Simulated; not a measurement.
## Electronic structure of C₆H₁₆O₄Ti (SMILES CC[O][Ti]([OH])([O]CC)[O]CC) in real space

```xyz
27

C    -1.1475   -3.5317   -0.8090
C    -0.6715   -2.6639    0.3348
O    -0.5548   -1.3307   -0.0681
Ti   -0.9883    0.3486    0.3777
O    -2.4844    0.3213    1.4079
O    -1.2572    1.2835   -1.1178
C    -0.8669    2.2814   -2.0110
C     0.4852    2.8656   -1.6630
O     0.3449    1.0559    1.3270
C     1.6772    1.0499    1.7387
C     2.2908   -0.3320    1.6747
H    -1.2154   -4.5757   -0.4922
H    -0.4553   -3.4688   -1.6511
H    -2.1333   -3.2093   -1.1508
H    -1.3668   -2.7383    1.1815
H     0.3090   -3.0102    0.6876
H    -3.3852    0.5250    1.1548
H    -0.8451    1.8535   -3.0212
H    -1.6295    3.0705   -2.0108
H     0.7549    3.6498   -2.3749
H     0.4729    3.2966   -0.6595
H     1.2575    2.0931   -1.6946
H     2.2459    1.7455    1.1072
H     1.7218    1.4363    2.7645
H     3.3342   -0.2987    1.9987
H     2.2553   -0.7254    0.6564
H     1.7499   -1.0225    2.3259
```

Geometry: PBE0-D4/def2-TZVP.

These are results of RKS PBE0-D4/def2-TZVPP, not measurements.

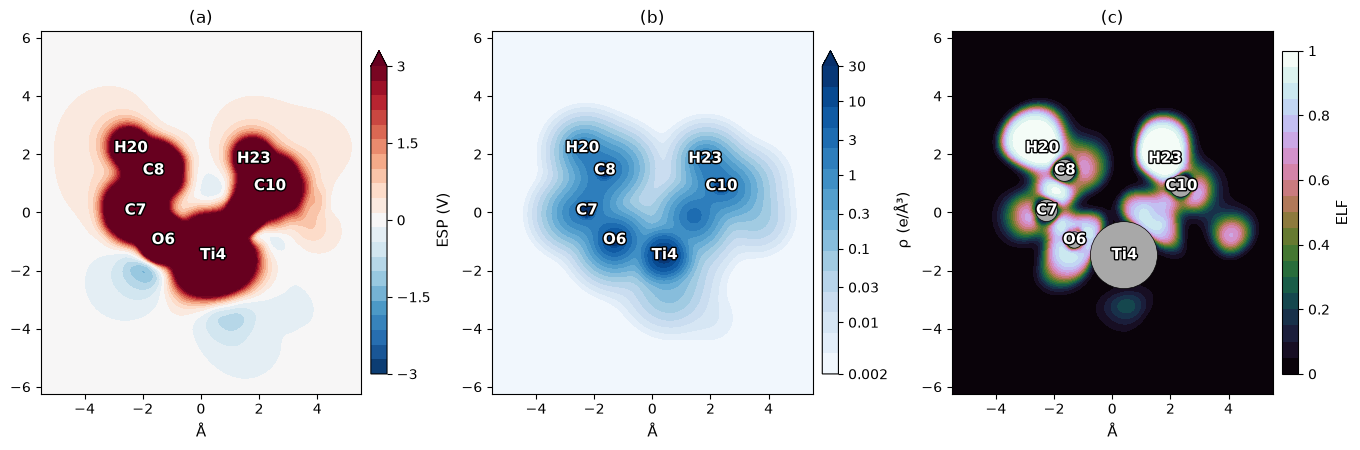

Figure 1. (a) electrostatic potential; (b) total electron density; (c) ELF on the plane of atoms O6, C7 and C8. Grey discs cover the atomic cores in the ELF map.

Question: What does the map show?

Answer: Atoms in the plane: Ti, O, C and H. C–O (1.39 Å): ρ at the midpoint is about 2.1 e/Å³, with its minimum of 1.8 e/Å³ about 0.5 Å from C; the ELF peaks at about 0.85 between the atoms: a shared but strongly polarised pair. C–C (1.51 Å): the density is about 1.7 e/Å³ at the midpoint; the ELF peaks at about 0.95 between the atoms; a covalent bond. Ti–O (1.78 Å): ρ is about 1 e/Å³ halfway; the ELF peaks at about 0.80 in the valence shell of O, 0.5 Å from its nucleus, and drops to about 0.20 between the two atoms. C–H (1.09 Å): the density is about 2 e/Å³ at the midpoint; the ELF climbs to about 1 towards the hydrogen, as it does in any bond to H (an ordinary covalent bond to hydrogen). In this plane, outside the dense part of the molecule, the potential is most negative (−1.3 V) near O6.

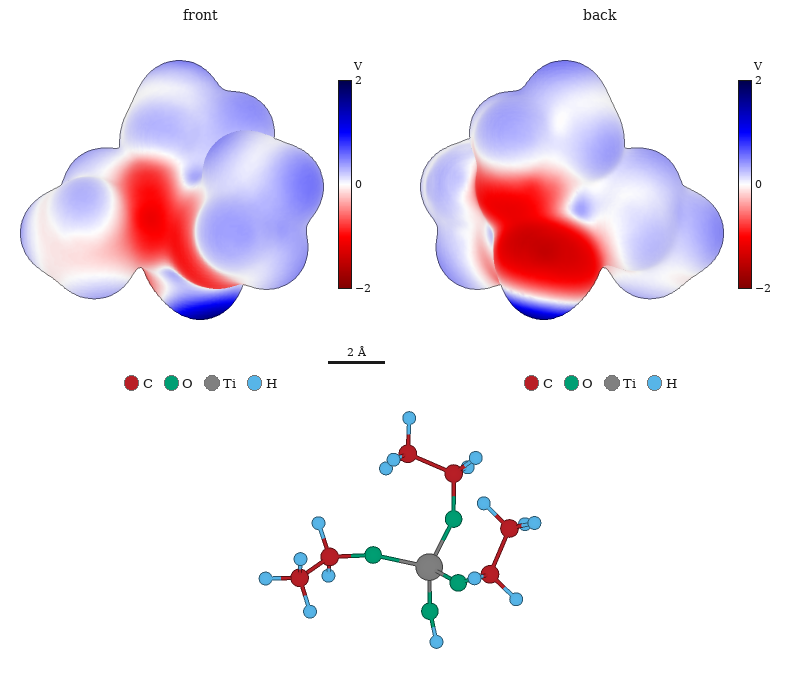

Figure 2. The molecular electrostatic potential painted on the density surface at 0.001 e/bohr³, seen from the front and from behind; red is negative and blue positive. The bare structure is drawn below in the same view.

Question: Describe the electrostatic potential map.

Answer: The most negative region (about −1.4 V, or −32 kcal/mol for a unit charge) lies over O5, the most positive (about +1.6 V, or +37 kcal/mol for a unit charge) over H17. O5 is a likely acceptor of a hydrogen bond.

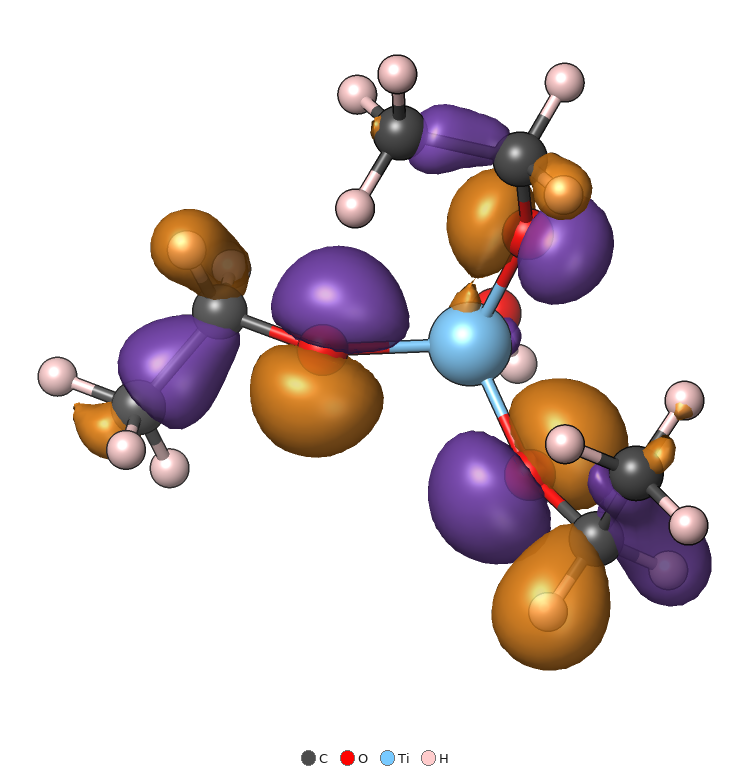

Figure 3. One frontier orbital at ±0.1 Å⁻³ᐟ² (orange and purple are the two phases), seen at a tilt.

Question: Which orbital is it: HOMO or LUMO?

Answer: The HOMO, at −7.60 eV. It lies mainly on O6 (about 25 %), O3 (about 25 %), O9 (about 10 %) and C7 (about 5 %).

The PBE0-D4/def2-TZVPP single point behind this (27 atoms in its input) took 2.7 s of wall time on one NVIDIA H100 GPU, with 11 threads of AMD EPYC 7R13. The command was `dft run in.yaml --threads 11 --pin off --events-out ev --progress --plain --max-ram 120832MiB --backend cuda --devices 0, --max-vram 75GiB`. The host was shared, so the time is rough. The program was a development build.
